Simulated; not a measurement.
# What passes: Pt chain with one Al atom in line

The transmission of a Pt chain with one Al atom in line, at zero bias (PBE). The grey steps count the channels that the perfect lead has open at each energy, the most that could pass. Spin–orbit coupling is left out. Both spins are treated alike.

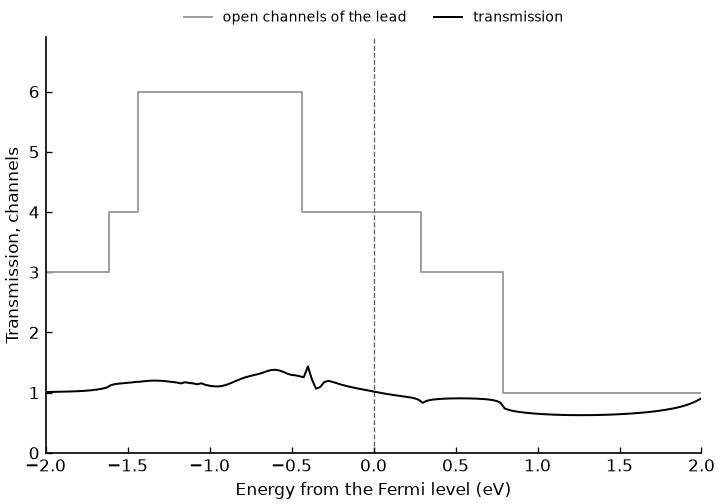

At the Fermi level the lead offers four channels for each spin, of which 1.02 get through. That makes a conductance of 1.02 G₀ (G₀ = 2e²/h). Within this window the smallest share passes near −0.9 eV: 1.1 of six channels. The leads are straight, evenly spaced chains, which a free chain of such atoms needn't be. Between the leads the chain isn't straight: an atom stands 0.5 Å off the axis.

Unless a measurement is named, the values are calculated.

Cost of the run (SCF and transmission, PBE, AlPt16, 17 atoms, k-mesh 1×1×2, cutoff 420 eV): 2 min of wall time on 4 threads of Arm Neoverse V2, shared host.
